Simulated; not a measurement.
# Sn2SeS: what the fields show

```yaml
crystal:
  lattice:
    - [0.00000, 4.02837, 0.00000]
    - [0.00000, 0.00000, 4.28817]
    - [11.13599, 0.00000, 0.00000]
  atoms:
    - { symbol: Sn, position: [0.00000, 0.83456, 0.12055] }
    - { symbol: Sn, position: [0.50000, 0.37540, 0.38569] }
    - { symbol: Sn, position: [0.00000, 0.16544, 0.62055] }
    - { symbol: Sn, position: [0.50000, 0.62460, 0.88569] }
    - { symbol: S, position: [0.00000, 0.77310, 0.35271] }
    - { symbol: Se, position: [0.50000, 0.27205, 0.14104] }
    - { symbol: S, position: [0.00000, 0.22690, 0.85271] }
    - { symbol: Se, position: [0.50000, 0.72795, 0.64104] }
```

Space group Pmc2₁; a generated structure, not necessarily the stable one.

Theory: DFT LDA, scalar-relativistic, plane waves, PAW.

In a PAW calculation such maps are meaningful between the atoms, not at the nuclei.

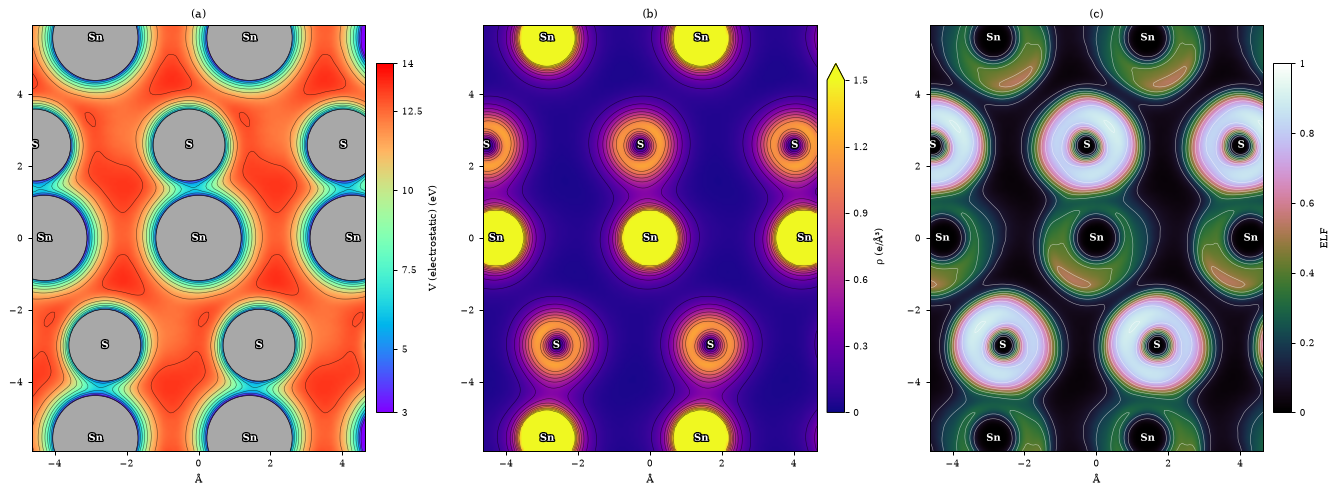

Figure 1. (a) electrostatic potential energy of an electron; (b) valence charge density (pseudo); (c) electron localisation function on the (100) plane of the conventional cell. Grey discs cover the atomic cores in the potential map.

### What does the map show?

- The section cuts through Sn and S sites.
- Sn–S (2.60 Å): ρ is about 0.41 e/Å³ halfway; the ELF peaks at about 0.85 in the valence shell of S, 0.8 Å from its nucleus, and is about 0.50 at the midpoint.
- Between the atoms the lowest density in this plane is 0.03 e/Å³.
- The ELF also peaks beside S, away from the bonds: lone-pair regions.
- Outside the cores the potential energy rises away from the atoms and is highest about 1.9 Å from the nearest atoms; its zero is arbitrary.

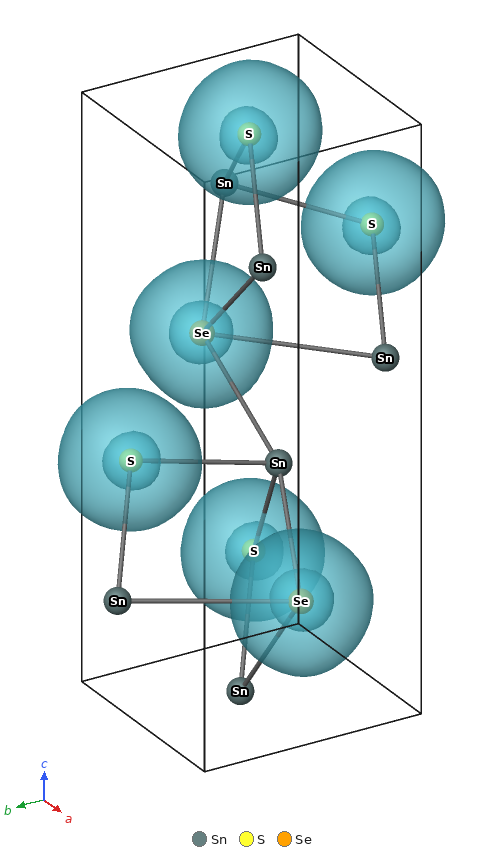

Figure 2. Isosurface of the electron localisation function at 0.65 (cyan), seen at an oblique angle. Only the valence region is drawn (cores and ρ < 0.01 e/Å³ removed). Sticks mark near contacts.

### What do the ELF domains correspond to?

The surface consists of two regions wrapped around S (the valence shell of each) and two regions wrapped around Se (the valence shell of each), counted in one cell of 8 atoms. Regions shared between cells count once.


 Sn–Se (2.76 Å): the ELF is about 0.50 at the midpoint.

### Does the calculation give a band gap?

It is gapped, with a Kohn–Sham gap of 0.57 eV on the k-point mesh (the band edges may lie off the mesh, which would make the gap smaller).

Cost: the LDA cell relaxation behind this (8 atoms in its input) needed 4.3 min (wall time) on 8 threads of AMD EPYC 7R43 (Zen 3), with a peak memory of 1.2 GiB. The command was `dft run input.yaml --threads 8 --pin off --max-ram 16384MiB --backend cpu --events-out ev --progress --plain --runs-dir out`. The host was shared with other jobs. The program was a development build.
